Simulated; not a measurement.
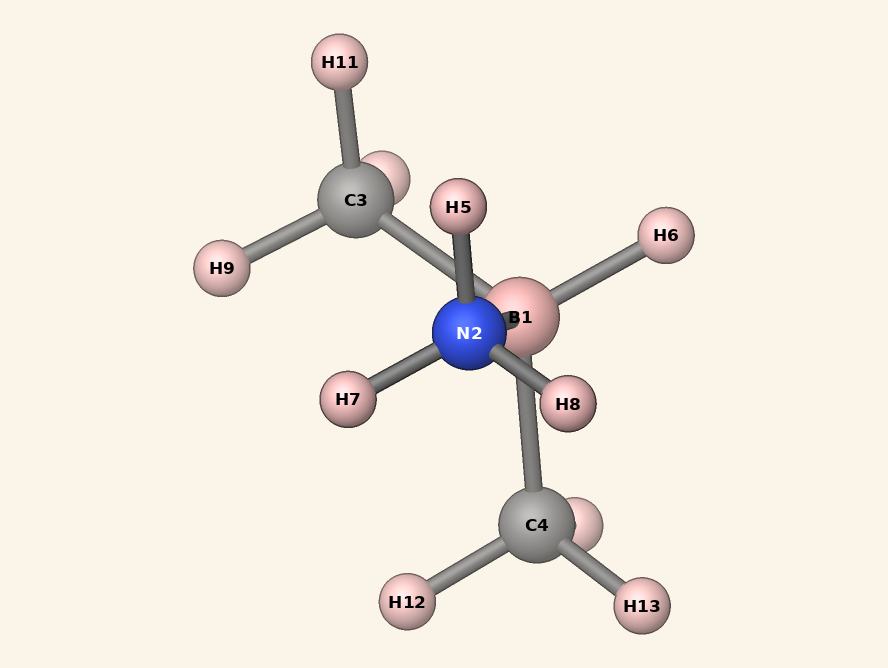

B1 lies behind N2. The molecule seen a little off the N2–B1 bond, N2 in front. Depth is shown by fading: the farther an atom, the more it takes the colour of the background. Computed geometry: PBE0-D4/def2-TZVP optimisation.

**What is the torsion angle H5–N2–B1–C3? The sign is positive where the front bond must turn clockwise to cover the back bond.**

−59°, synclinal (gauche). The bonds about N2–B1 are staggered.

The PBE0-D4/def2-TZVP run behind this (14 atoms in its input) took 2.3 min of wall time on 4 threads of Intel Xeon at 2.5 GHz. The host was shared, and the program was a development build.
